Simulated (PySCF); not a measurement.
## Run report: Sc⁸⁺, atomic calculation

System: Sc⁸⁺, configuration 1s2 2s2 2p6 3s2 3p1, multiplicity 2.
Method: unrestricted HF, even-tempered 19s12p5d5f, spin-free X2C-1e, Gaussian nucleus (PySCF).

**Key numbers**

| quantity | value |
| --- | --- |
| outcome | converged |
| total energy | −740.985777 hartree |
| ⟨S²⟩ | 0.755 |
| ⟨L²⟩ | 2.02 |
| SCF iterations | 5 |
| hardware | 1 CPU thread, shared host |
| CPU time | 4.4 s (integrals apart) |

**Input**
```python
from pyscf import gto, scf, dft, mp, cc
mol = gto.M(atom="Sc 0 0 0", charge=8, spin=1, symmetry="D2h",
            basis=gto.etbs([(0, 19, 0.25, 2.5), (1, 12, 0.33, 2.5), (2, 5, 2.3, 2.7), (3, 5, 3.5, 2.7)]),
            nucmod="G")
mf = scf.UHF(mol).sfx2c1e()
mf.irrep_nelec = {'Ag': (3, 3), 'B1u': (1, 1), 'B2u': (2, 1), 'B3u': (1, 1)}
mf.kernel()
```

The script is an equivalent of what the driver set up; the driver started from orbitals of its own, so the log can be shorter than this script's would be, and it computed the properties (radii, ⟨L²⟩, response) afterwards. It held the occupations shell by shell, which the script's counts by irreducible representation don't always enforce.

**The program's output (extracts)**
```
damping factor = 0
level_shift factor = 0
DIIS = <class 'pyscf.scf.diis.CDIIS'>
diis_start_cycle = 1
diis_space = 10
diis_damp = 0
SCF conv_tol = 1e-09
SCF conv_tol_grad = None
number electrons alpha = 7  beta = 6
cycle= 1 E= -740.985156116506  delta_E= -0.00603  |g|= 0.0398  |ddm|= 0.0612
cycle= 2 E= -740.98571242823  delta_E= -0.000556  |g|= 0.0129  |ddm|= 0.0177
cycle= 3 E= -740.985777374691  delta_E= -6.49e-05  |g|= 0.00038  |ddm|= 0.00817
cycle= 4 E= -740.985777394723  delta_E= -2e-08  |g|= 2.26e-05  |ddm|= 0.00013
cycle= 5 E= -740.985777394821  delta_E= -9.78e-11  |g|= 3.77e-06  |ddm|= 9.57e-06
converged SCF energy = -740.985777394821  <S^2> = 0.75511849  2S+1 = 2.005112
```

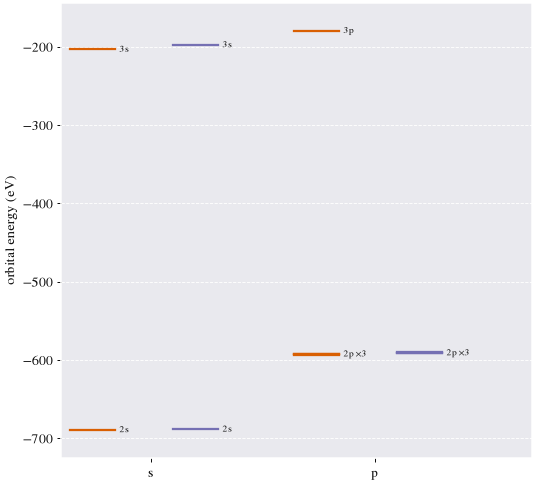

Orbital energies of the mean field, from the top down to −689.3 eV, by angular momentum, α spin at the left of each column and β at the right; ×n counts the orbitals under one label. The highest filled orbital is 3p α at −179.8 eV, the lowest empty one p α at −156.8 eV.

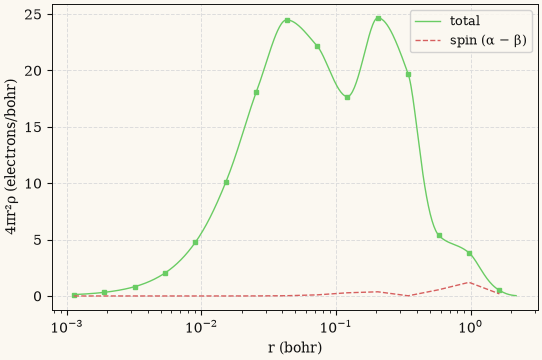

Spherically averaged radial density 4πr²ρ of the mean field and its spin part; markers are the stored points, which are sparse, and the line is a monotone interpolation between them. The largest stored value is 24.7 electrons/bohr at r = 0.20 bohr. Root-mean-square radii of the shells: 1s 0.0844, 2p 0.337, 2s 0.367, 3s 1.01, 3p 1.04 bohr.
